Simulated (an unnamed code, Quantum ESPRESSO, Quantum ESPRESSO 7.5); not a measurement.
## 1T-SrClI, 2 layers, AB stacking: response to a perpendicular field

Wanted: polarisability and gap of 1T-SrClI, 2 layers, AB stacking against a perpendicular field.

Main program and level: Quantum ESPRESSO 7.5; plane-wave DFT, PBE, GBRV ultrasoft pseudopotentials (geometry and cross-check by the unnamed code with PAW datasets; geometry under PBE-D3(BJ)).

### Step 1. Starting point

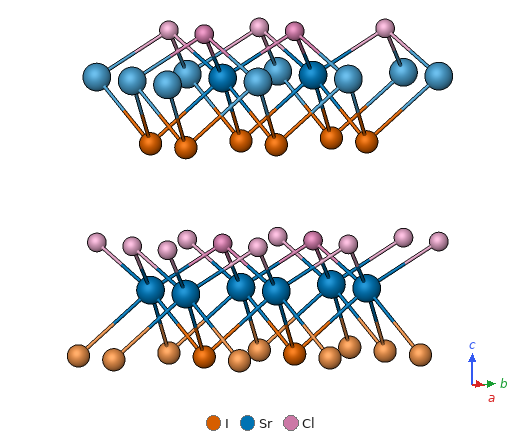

The cell as given, from the side, with the c axis up (iodine orange, strontium blue, chlorine pink). 1×2×1 cells are drawn. Some periodic images of atoms are drawn too.

The cell holds 6 atoms: 2 I, 2 Sr and 2 Cl. Its edges and angles: a = 4.265 Å, b = 4.265 Å, c = 27.615 Å, α = 90.0°, β = 90.0°, γ = 120.0°. It derives from SrClI. Vacuum lies along c.

This sheet is a model structure: its symmetry is held, and its stability is not tested here.

### Step 2. Geometry from the unnamed code

The geometry comes first, from a plane-wave PAW code, so that the later runs on this slab share one structure.

input.yaml

```yaml
crystal:
  lattice:
    - [4.265215, 0.0, 0.0]
    - [-2.1326075, 3.6937845426, 0.0]
    - [0.0, 0.0, 27.614956207]
  atoms:
    - { symbol: I, position: [0.6666666667, 0.3333333333, 0.307804218] }
    - { symbol: Sr, position: [0.0, 0.0, 0.3853008811] }
    - { symbol: Cl, position: [0.3333333333, 0.6666666667, 0.4402497694] }
    - { symbol: I, position: [0.0, 0.0, 0.5597502306] }
    - { symbol: Sr, position: [0.3333333333, 0.6666666667, 0.6372468937] }
    - { symbol: Cl, position: [0.6666666667, 0.3333333333, 0.692195782] }
kpoints:
  mp_grid: { grid: [6, 6, 1] }
hamiltonian:
  xc: pbe
  dispersion: d3bj
scf:
  occupations: { method: fermi_dirac, width: 0.05 }
  convergence: { dr2_threshold: 1.0e-08 }
efield:
  axis: 3
  dipole_correction: true
  ramp_position: 0.97
  ramp_width: 0.04
relax:
  f_tol: 0.01
  cell: { fix: [c, alpha, beta] }
output:
  write_potential: true
  write_density: true
  volumetric_format: npy
```

The run is started by

```
$ dft run input.yaml --threads 4 --pin off --max-ram 8192MiB --backend cpu --events-out ev --progress --plain --runs-dir out
```

Numbers of over 12 decimals in the logs are rounded to 6 here.

Output:

```text
Warning: relax.cell: scf.convergence.dr2_threshold = 1e-8 eV is looser than the 6e-10 eV advised for a relaxation that steers and ends on the stress (1e-10 eV for each atom of the cell: 6). What an SCF threshold leaves in a stress goes as its square root, and in the free energy as the threshold itself, and one threshold admits the most on a small cell: [figures from the program's tests cut] Set scf.convergence.dr2_threshold to 6e-10 eV or tighter. The threshold is an SCF's pass mark: one that does not reach it within its budget of iterations ends unconverged, or closes short of it on a stop that the run arms, and scf.convergence.dr2_threshold's page says what that costs each kind of run
Engine: dft, aarch64-unknown-linux-gnu
Pseudopotentials: kind: paw
Pseudopotential: I, paw, valence charge 17, recommended cutoff 420 eV (normal), I.paw
Pseudopotential: Sr, paw, valence charge 10, recommended cutoff 420 eV (normal), Sr.paw
Pseudopotential: Cl, paw, valence charge 7, recommended cutoff 420 eV (normal), Cl.paw
Functional definition: PBE
  parameter kappa = 0.804
  parameter beta = 0.066725
  exchange = pbe_x(kappa = kappa, mu = beta*pi^2/3)
  correlation = pbe_c(beta = beta)
Crystal: 6 atoms, lattice volume = 435.068 Å³
Basis set: ecut = 420 eV, 8439 PW (Γ), exchange–correlation on 60×60×384 points (8 copies of the dense FFT grid, shifted against one another)
Bands: 41, of which v1, the nominal top of the filled ones, is band 34 counted from 1 (33 counted from 0)
Symmetry: 6 space group operations
Space group: P3m1 (ITA 156), of the structure as read, at distance tolerance 7.6e-5 Å
k-points: 7 of 36 (time reversal used)
Non-local potential: I, projectors of the file, l = 0: 2, l = 1: 2, l = 2: 2, l = 3: 2
Non-local potential: Sr, projectors of the file, l = 0: 3, l = 1: 2, l = 2: 2
Non-local potential: Cl, projectors of the file, l = 0: 2, l = 1: 2, l = 2: 2
PAW form: soft (Blöchl's): semilocal exchange-correlation on the pseudo side does not see the compensation charge
PAW one-centre angular grid: I, 590 points (default); XC on 64 Gauss nodes
PAW one-centre angular grid: Sr, 110 points (default); XC on 64 Gauss nodes
PAW one-centre angular grid: Cl, 110 points (default); XC on 64 Gauss nodes
Initial density: superposition of atomic densities (neutral atoms: chi_scale 0, normalization atom), corrected by the library's trained network
Initial wavefunctions: pseudopotential atomic-orbital guess
Functional: x = pbe(κ = 0.804, μ = 0.219515), c = pbe(β = 0.066725)
SCF iter   1: F=—  HF=-24286.592171 eV  |F-HF|=—  |Δ(HF+E_count)|=         —  Δρ=7.17e-4  dr2=2.23e-2  ethr=1.77e-3  p=0.024 e·Å  D=1.01e-2 V/Å  ΔV_dip=-0.28 eV  dr2_dipole=1.07e-2  V_vac-E_F(+/−)=4.40/4.68 eV  ⟨swp⟩=16.3  Hψ=2062  notcnv=0  defer=1
efield: sawtooth ramp at fractional position 0.9700 (set: `efield.ramp_position`, or a place that a band, a saddle search or an elastic batch's reference lends), width 0.0400; the density the first Hamiltonian is built on has a dipole p = 0.024 e·Å; the dipole correction subtracts the counter field D = 1.01e-2 V/Å, which shifts the + side's vacuum level by -0.28 eV against the − side's; the planar-averaged density in the ramp window peaks in size at 7.5e-6 e/Å³
preconditioner: auto → Resta (q_TF=auto, 2.002 Å⁻¹)  ε∞=1.8  [insulator: Δε(μ)=3.477 eV  Ē_g=12.859 eV  σ=0.050 eV  W_gap=1.00  n_scr=70 (ndim 8)  ℏωp=11.8 eV  f_vac=0.511  D(μ)=0.00/eV (n_scr^D=0)  ε∞_Penn≈1.8  vacuum switching on, ρ_ref=1.2e-2 e/Å³]
SCF iter   2: F=—  HF=-24286.594063 eV  |F-HF|=—  |Δ(HF+E_count)|=   1.89e-3  Δρ=8.87e-4  dr2=1.50e-2  ethr=3.28e-5  p=0.088 e·Å  D=3.66e-2 V/Å  ΔV_dip=-1.01 eV  dr2_dipole=1.05e-3  V_vac-E_F(+/−)=4.03/5.04 eV  ⟨swp⟩=3.7  Hψ=668  notcnv=0  defer=13
SCF iter   3: F=—  HF=-24286.591113 eV  |F-HF|=—  |Δ(HF+E_count)|=   2.95e-3  Δρ=3.48e-4  dr2=1.59e-3  ethr=2.20e-5  p=0.073 e·Å  D=3.06e-2 V/Å  ΔV_dip=-0.84 eV  dr2_dipole=9.01e-5  V_vac-E_F(+/−)=4.10/4.95 eV  ⟨swp⟩=2.1  Hψ=340  notcnv=0  defer=13
SCF iter   4: F=—  HF=-24286.591275 eV  |F-HF|=—  |Δ(HF+E_count)|=   1.62e-4  Δρ=2.69e-4  dr2=1.02e-3  ethr=2.34e-6  p=0.089 e·Å  D=3.69e-2 V/Å  ΔV_dip=-1.02 eV  dr2_dipole=2.05e-6  V_vac-E_F(+/−)=4.00/5.02 eV  ⟨swp⟩=3.4  Hψ=671  notcnv=0  defer=13
SCF iter   5: F=—  HF=-24286.590985 eV  |F-HF|=—  |Δ(HF+E_count)|=   2.90e-4  Δρ=9.45e-5  dr2=1.31e-4  ethr=1.50e-6  p=0.086 e·Å  D=3.56e-2 V/Å  ΔV_dip=-0.98 eV  dr2_dipole=5.20e-6  V_vac-E_F(+/−)=4.03/5.01 eV  ⟨swp⟩=2.0  Hψ=385  notcnv=0  defer=13
SCF iter   6: F=—  HF=-24286.590960 eV  |F-HF|=—  |Δ(HF+E_count)|=   2.46e-5  Δρ=2.14e-5  dr2=6.00e-6  ethr=1.92e-7  p=0.086 e·Å  D=3.59e-2 V/Å  ΔV_dip=-0.99 eV  dr2_dipole=1.73e-7  V_vac-E_F(+/−)=4.03/5.02 eV  ⟨swp⟩=2.0  Hψ=355  notcnv=0  defer=13
SCF iter   7: F=—  HF=-24286.590738 eV  |F-HF|=—  |Δ(HF+E_count)|=   2.22e-4  Δρ=1.00e-5  dr2=1.96e-6  ethr=8.83e-9  p=0.086 e·Å  D=3.58e-2 V/Å  ΔV_dip=-0.99 eV  dr2_dipole=4.37e-9  V_vac-E_F(+/−)=4.03/5.02 eV  ⟨swp⟩=3.0  Hψ=633  notcnv=0  defer=13
SCF iter   8: F=—  HF=-24286.590738 eV  |F-HF|=—  |Δ(HF+E_count)|=   3.73e-7  Δρ=2.71e-6  dr2=4.02e-8  ethr=2.89e-9  p=0.086 e·Å  D=3.59e-2 V/Å  ΔV_dip=-0.99 eV  dr2_dipole=5.82e-12  V_vac-E_F(+/−)=4.03/5.02 eV  ⟨swp⟩=2.0  Hψ=354  notcnv=0  defer=13
SCF iter   9: F=-24286.590738 eV  HF=-24286.590738 eV  |F-HF|=1.72e-9  |Δ(HF+E_count)|=   1.88e-8  Δρ=8.86e-7  dr2=4.23e-9  ethr=1.47e-11  p=0.086 e·Å  D=3.59e-2 V/Å  ΔV_dip=-0.99 eV  dr2_dipole=9.21e-14  V_vac-E_F(+/−)=4.03/5.02 eV  ⟨swp⟩=10.6  Hψ=2080  notcnv=0
SCF 1 converged in 9 iterations: F = -24286.590738 eV  dr2 = 4.23e-9
  greatest PAW one-centre occupation: 0.999 electrons in one spin orbital (limit 2), on the I atom at site 3 (counted from 0), in its partial waves of l = 2
relax step   1: F+E_penalty+E_count = -24286.59073794 eV  Δ(F+E_penalty+E_count) = +0.000e0 eV  max|allowed force component| = 3.310e-1 eV/Å  Δτ_max = 0.0000 Å  P = +0.350 GPa  Ω = 435.068 Å³  fix = [c, alpha, beta]  reactions: c -0.787 GPa  (9 SCF iters, accepted)
Crystal: 6 atoms, lattice volume = 461.193 Å³
Basis set: ecut = 420 eV, 9051 PW (Γ), exchange–correlation on 60×60×384 points (8 copies of the dense FFT grid, shifted against one another)
Initial density: handed on by an earlier stage of this run
Initial wavefunctions: those handed on with the density
iter 1 solved again at ethr=9.50e-5 eV; its pass at ethr=3.10e-3 eV (dr2=6.46e-2 eV) is discarded
[...]
relax step   6: F+E_penalty+E_count = -24286.86176661 eV  Δ(F+E_penalty+E_count) = -1.321e-4 eV  max|allowed force component| = 1.290e-3 eV/Å  Δτ_max = 0.0151 Å  P = -0.003 GPa  Ω = 497.530 Å³  energy of the carried Pulay correction = -1.301e-3 eV  fix = [c, alpha, beta]  reactions: c -0.004 GPa  (6 SCF iters, accepted)
Basis set: ecut = 420 eV, 9771 PW (Γ), exchange–correlation on 64×64×384 points (8 copies of the dense FFT grid, shifted against one another)
Initial wavefunctions: pseudopotential atomic-orbital guess (no wavefunctions were taken with the density)
iter 1 solved again at ethr=4.19e-6 eV; its pass at ethr=3.10e-3 eV (dr2=2.85e-3 eV) is discarded
SCF iter   1: F=—  HF=-24286.810208 eV  |F-HF|=—  |Δ(HF+E_count)|=         —  Δρ=6.51e-4  dr2=7.51e-5  ethr=4.19e-6  p=0.162 e·Å  D=5.89e-2 V/Å  ΔV_dip=-1.63 eV  dr2_dipole=2.36e-6  V_vac-E_F(+/−)=3.59/5.22 eV  ⟨swp⟩=3.0  Hψ=2865  notcnv=0
efield: sawtooth ramp at fractional position 0.9700 (set: `efield.ramp_position`, or a place that a band, a saddle search or an elastic batch's reference lends), width 0.0400; the density the first Hamiltonian is built on has a dipole p = 0.162 e·Å; the dipole correction subtracts the counter field D = 5.89e-2 V/Å, which shifts the + side's vacuum level by -1.63 eV against the − side's; the planar-averaged density in the ramp window peaks in size at 5.0e-6 e/Å³
preconditioner: auto → Resta (q_TF=auto, 1.958 Å⁻¹)  ε∞=2.1  [insulator: Δε(μ)=3.476 eV  Ē_g=8.230 eV  σ=0.050 eV  W_gap=1.00  n_scr=82 (ndim 8)  ℏωp=8.8 eV  f_vac=0.556  D(μ)=0.00/eV (n_scr^D=0)  ε∞_Penn≈2.1  vacuum switching on, ρ_ref=4.9e-3 e/Å³]
SCF iter   2: F=—  HF=-24286.845947 eV  |F-HF|=—  |Δ(HF+E_count)|=   3.57e-2  Δρ=3.27e-4  dr2=1.67e-5  ethr=1.11e-7  p=0.163 e·Å  D=5.92e-2 V/Å  ΔV_dip=-1.64 eV  dr2_dipole=6.23e-7  V_vac-E_F(+/−)=3.59/5.22 eV  ⟨swp⟩=3.0  Hψ=520  notcnv=0
SCF iter   3: F=—  HF=-24286.859508 eV  |F-HF|=—  |Δ(HF+E_count)|=   1.36e-2  Δρ=1.34e-4  dr2=4.10e-6  ethr=2.45e-8  p=0.162 e·Å  D=5.90e-2 V/Å  ΔV_dip=-1.63 eV  dr2_dipole=2.00e-8  V_vac-E_F(+/−)=3.59/5.22 eV  ⟨swp⟩=3.0  Hψ=431  notcnv=0
SCF iter   4: F=—  HF=-24286.863283 eV  |F-HF|=—  |Δ(HF+E_count)|=   3.77e-3  Δρ=1.67e-5  dr2=6.59e-7  ethr=6.03e-9  p=0.162 e·Å  D=5.90e-2 V/Å  ΔV_dip=-1.63 eV  dr2_dipole=1.65e-7  V_vac-E_F(+/−)=3.59/5.22 eV  ⟨swp⟩=3.7  Hψ=553  notcnv=0
SCF iter   5: F=—  HF=-24286.863352 eV  |F-HF|=—  |Δ(HF+E_count)|=   6.98e-5  Δρ=2.83e-6  dr2=5.51e-8  ethr=9.69e-10  p=0.162 e·Å  D=5.89e-2 V/Å  ΔV_dip=-1.63 eV  dr2_dipole=1.02e-9  V_vac-E_F(+/−)=3.59/5.22 eV  ⟨swp⟩=2.7  Hψ=515  notcnv=0  defer=2
SCF iter   6: F=-24286.863354 eV  HF=-24286.863354 eV  |F-HF|=4.32e-8  |Δ(HF+E_count)|=   1.73e-6  Δρ=6.85e-7  dr2=5.47e-9  ethr=1.47e-11  p=0.162 e·Å  D=5.89e-2 V/Å  ΔV_dip=-1.63 eV  dr2_dipole=9.50e-10  V_vac-E_F(+/−)=3.59/5.22 eV  ⟨swp⟩=19.1  Hψ=2579  notcnv=0
SCF 7 converged in 6 iterations: F = -24286.863354 eV  dr2 = 5.47e-9
relax step   7: F+E_penalty+E_count = -24286.86335410 eV  Δ(F+E_penalty+E_count) = -1.587e-3 eV  max|allowed force component| = 1.275e-3 eV/Å  Δτ_max = 0.0000 Å  P = +0.001 GPa  Ω = 497.530 Å³  fix = [c, alpha, beta]  reactions: c -0.003 GPa  stress off target by 2.81e-3 GPa on what of the cell is left free  SCF on the basis re-selected at this cell (its energy is not comparable with the rows above)  (6 SCF iters)
basis re-selected at this cell: Δ(F+E_penalty+E_count) = -1.587e-3 eV, ΔP = +0.003 GPa vs the last step (what re-selecting the basis moved, of the pressure what is left beyond the Pulay correction that the steps carried, after the strain that the cell walked since its last selection, with what the two solves' SCF thresholds leave and, on support functions, any second-order correction that the steps lacked; it is no measure of the basis error at this ecutwfc). The dense FFT grid was sized anew with the basis: this SCF ran on 32×32×192 points, the steps before it on 30×30×192, so part of this shift can come from that change (see relax.cell in the input reference). [rest of the remark cut]
WARN: The output density's exchange-correlation potential varies sharply where the density is thin. Do not read a vacuum level from v_tot or v_xc, or from such a field of the output density. On a cell that repeats whose density bears no net charge and no dipole along the vacuum's axis use v_es (v_loc + v_h of the components); under efield.dipole_correction with no amplitude use v_es + v_field, which holds any externa [...]
SCF converged after 6 iterations
Free energy (F): -24286.863354 eV
Harris-Foulkes:  -24286.863354 eV  (|F-HF|=4.32e-8)
Internal energy: -24286.863354 eV  (E = F + TS)
E sigma→0 (E₀):  -24286.863354 eV
Fermi energy:    0.148104 eV
Dipole field:    D = 0.058856 V/Å  (p = 0.161826 e·Å, saw-weighted, corrected)
Work function:   Φ+ = 3.5904 eV   Φ− = 5.2157 eV
Levels:          The Fermi level and band energies are counted from a zero that moves with the ramp; work functions are not
--- Per-component energies (eV) ---
  E_band       = -1454.486660
  E_kinetic    = 1190.625495
  E_local      = -41696.567523  (includes V_loc(G=0)·N_el)
  E_nonlocal   = 280.316858
  E_hartree    = 20254.084533
  E_xc         = -818.293145
  E_vxc        = -826.840267  (∫ρ·V_xc dr)
  E_paw        = -16341.814882  (= ΣΔE_a)
  E_vpaw       = -910.611962  (= ΣTr[D̂ρ^β])
  E_aug_tail   = 0.000148  (compensation charges beyond the density's cutoff)
  E_efield     = 0.004762  (sawtooth field / dipole correction)
  E_vefield    = 0.425234  (∫n·V_field dr)
  E_ewald      = 12845.959642
  E_disp       = -1.179243  (pairwise vdW)
  E_smearing   = -0.000000  (= −TS)
  E_closure    = 0.000000  (closes the sum)
  Σ components = -24286.863354   (vs F -24286.863354, Δ=0.00e0)
--- Forces (eV/Å), atoms counted from 1 ---
  atom   1  I     -0.00000000    -0.00000000     0.00038653
  atom   2  Sr     0.00000000     0.00000000    -0.00016540
  atom   3  Cl     0.00000000     0.00000000     0.00072236
  atom   4  I     -0.00000000    -0.00000000    -0.00127862
  atom   5  Sr     0.00000000     0.00000000     0.00104069
  atom   6  Cl     0.00000000     0.00000000    -0.00072980
  max |Σ_I F_I| component: 2.43e-5 eV/Å
--- Stress (GPa, compression-positive) ---
        0.002809       0.000000       0.000000
        0.000000       0.002809      -0.000000
        0.000000       0.000000      -0.003445
  P = ⅓ Tr σ = 0.0007 GPa (0.007 kbar)
--- Band table (eV; the first three rows and the last of 7) ---
  k-point 0: bands = [... 30 lower, -2.5632, -2.2089, -1.5944, -1.5944, 1.8964, 2.7640, 2.7929, 2.7929, ... 3 higher]
  k-point 1: bands = [... 30 lower, -2.6583, -2.2209, -1.9548, -1.6954, 2.2378, 2.5374, 3.0631, 3.0991, ... 3 higher]
  k-point 2: bands = [... 30 lower, -2.8196, -2.5932, -2.1276, -1.8713, 2.0617, 2.9634, 3.1129, 3.5355, ... 3 higher]
  k-point 6: bands = [... 30 lower, -3.1108, -2.5648, -2.4678, -2.1910, 2.7197, 3.0432, 3.4666, 3.6391, ... 3 higher]
--- Relaxed structure (6 steps of the walk, 6 accepted, 1 SCFs on fresh bases) ---
  F+E_penalty+E_count = -24286.86335410 eV   max|allowed force component| = 1.275e-3 eV/Å   (the final SCF, on the basis selected at the relaxed cell)
  cell:  # Å, volume = 497.5296 Å³
    - [4.561125, 0, 0]
    - [-2.280562, 3.950050, 0]
    - [0, 0, 27.614956207]
  atoms:
    - { symbol: I, position: [0.666667, 0.333333, 0.329786] }
    - { symbol: Sr, position: [3.384774119358108e-18, 0, 0.399427] }
    - { symbol: Cl, position: [0.333333, 0.666667, 0.445672] }
    - { symbol: I, position: [-1.363018229451283e-18, 0, 0.554062] }
    - { symbol: Sr, position: [0.333333, 0.666667, 0.623212] }
    - { symbol: Cl, position: [0.666667, 0.333333, 0.670389] }
```

It took 20 s on 4 threads of Arm Neoverse V2, shared host; peak memory 0.86 GiB; 75 s of CPU time.

The steps of the relaxation:

```csv
step,energy less that of the first step (eV),largest force component (eV/Å),pressure (GPa),volume (Å³)
1,0.0000,0.3310,0.35,435.07
2,-0.1878,0.0516,0.33,461.19
3,-0.2526,0.1193,0.06,482.85
4,-0.2665,0.1284,0.06,494.47
5,-0.2709,0.0111,-0.01,498.54
6,-0.2710,0.0013,0.00,497.53
7*,-0.2726,0.0013,0.00,497.53
```

Relaxation steps marked * repeat the geometry before them on a plane-wave basis chosen anew for their cell, so energy and pressure can jump there.

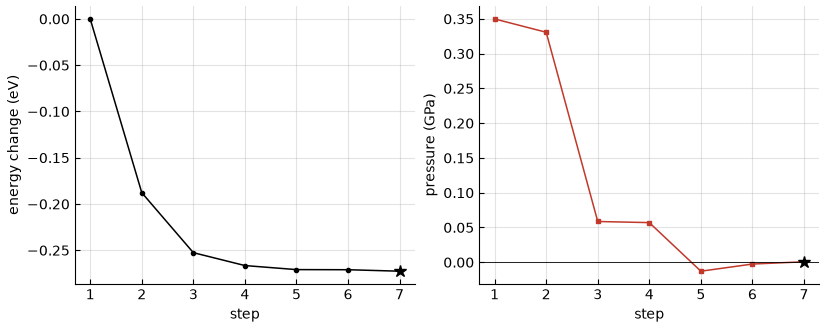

Energy and pressure along the relaxation. Stars mark steps on a basis chosen anew.

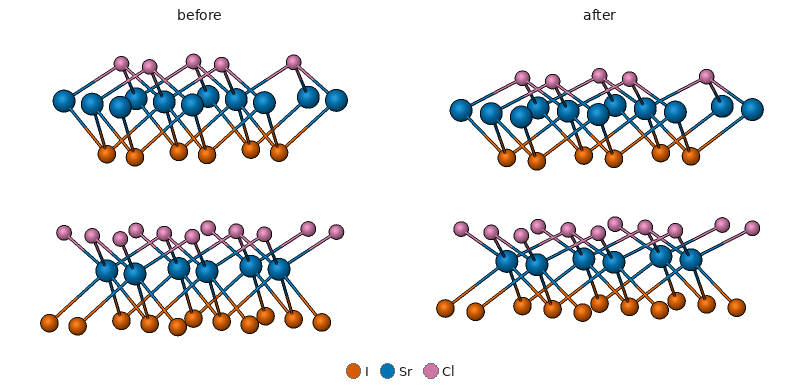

Before and after, at one scale.

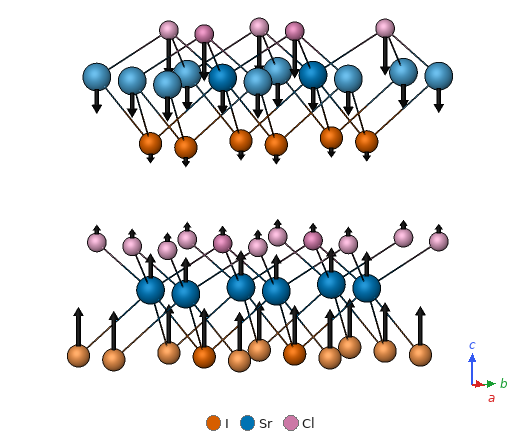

Displacements in the relaxation, exaggerated, measured against the changing cell; the longest in the cell stands for 0.61 Å. 1×2×1 cells are drawn. Some periodic images of atoms are drawn too.

```csv
cell as run,before,after,change
a (Å),4.265,4.561,+6.9 %
b (Å),4.265,4.561,+6.9 %
```

The atoms that moved most (Å, along periodic axes as changes of fractional coordinates times the final cell, across vacuum about the mean position):

```csv
atom,dx,dy,dz,length
I1,0.000,0.000,0.607,0.607
Cl6,0.000,0.000,-0.602,0.602
Sr2,0.000,0.000,0.390,0.390
Sr5,0.000,0.000,-0.388,0.388
I4,0.000,0.000,-0.157,0.157
Cl3,0.000,0.000,0.150,0.150
```

The relaxed structure:

```xyz
6
Lattice="4.5611 0.0000 0.0000 -2.2806 3.9500 0.0000 0.0000 0.0000 27.6150" Properties=species:S:1:pos:R:3
I     2.2806    1.3167    9.1070
Sr    0.0000    0.0000   11.0302
Cl    0.0000    2.6334   12.3072
I     0.0000    0.0000   15.3004
Sr    0.0000    2.6334   17.2100
Cl    2.2806    1.3167   18.5128
```

This step gave:

| Property | Result |
| --- | --- |
| free energy | -24286.8634 eV |
| Fermi energy | 0.1481 eV |
| gap by band count | 3.491 eV |
| symmetry operations | 6 |
| dipole along the normal | 0.1618 e·Å |
| vacuum level at the upper face over a Fermi level inside the gap | 3.590 eV |
| vacuum level at the lower face over a Fermi level inside the gap | 5.216 eV |

(Continued in part 2 of 6.)

[Logs are printed without paths, hosts, clocks, repeated set-up lines and the standing remarks that a program may print on its own settings, such as how far it seeks lower states.]

[Hosts, paths, dates, database ids (printed as entryN), source tags and the programs' standing remarks are cut or masked in the printed files.]

[Maps of the electrostatic potential energy from the unnamed code leave out the sawtooth potential of an applied field or a dipole correction, so their vacuum need not be flat; planar profiles and work functions include it.]
